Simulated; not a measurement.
CH$_{4}$BLiSi

```xyz
8

C     0.9836   -0.6240    2.0245
B     0.3468    0.2005    0.9529
Li   -1.6046    0.3803    2.5800
Si    0.1305   -0.9408    3.5672
H     1.0056   -1.7943    4.4562
H     1.9834   -1.0157    1.8164
H     0.8271    0.4727   -0.1109
H    -0.7808    0.7053    1.0554
```

Geometry: B3LYP/6-31G*.

Theory: isolated molecule in a Gaussian basis; Kohn-Sham density functional theory, functional PBE0.

Predict the electron density and electron localisation function between the atoms.

C–B (1.49 Å): ρ at the midpoint is about 1.6 e/Å³; the ELF peaks at about 0.95 between the atoms (localised, covalent bonding).
C–Si (1.79 Å): ρ is about 1 e/Å³ halfway; the ELF peaks at about 0.95 between the atoms, as expected for localised, covalent bonding.
Li–Si (2.39 Å): the density is about 0.29 e/Å³ at the midpoint; the ELF peaks at about 0.90 in the valence shell of Si, 1.1 Å from its nucleus, and is about 0.90 at the midpoint.
Li–B (2.55 Å): ρ at the midpoint is about 0.25 e/Å³; the ELF peaks at about 0.80 in the valence shell of B, 1.1 Å from its nucleus, and is about 0.75 at the midpoint.

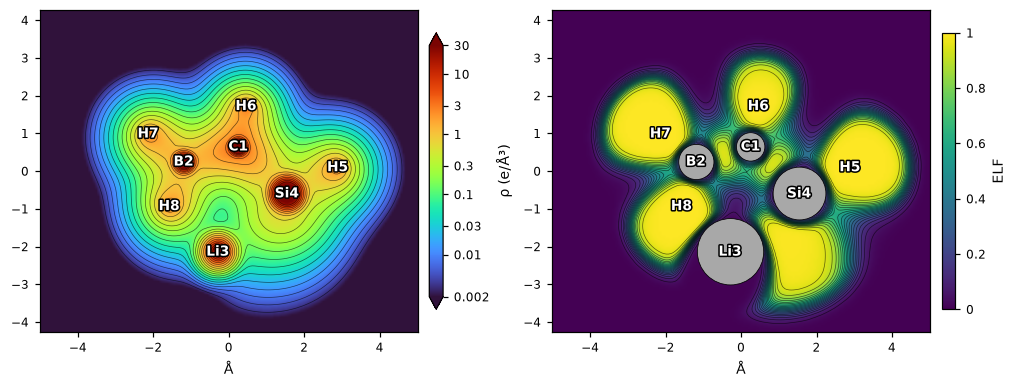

Computed electron density and electron localisation function on the molecular plane, in this order. Grey discs cover the atomic cores in the ELF map. 

The run behind this (8 atoms in its input) took 7.2 s of wall time on one thread of Arm Neoverse V1. Launch command: `dft run input.yaml --threads 1 --pin off --max-ram 2610MiB --events-out events.jsonl --progress --plain --runs-dir runs`. The host was shared with other jobs. The program was a development build.
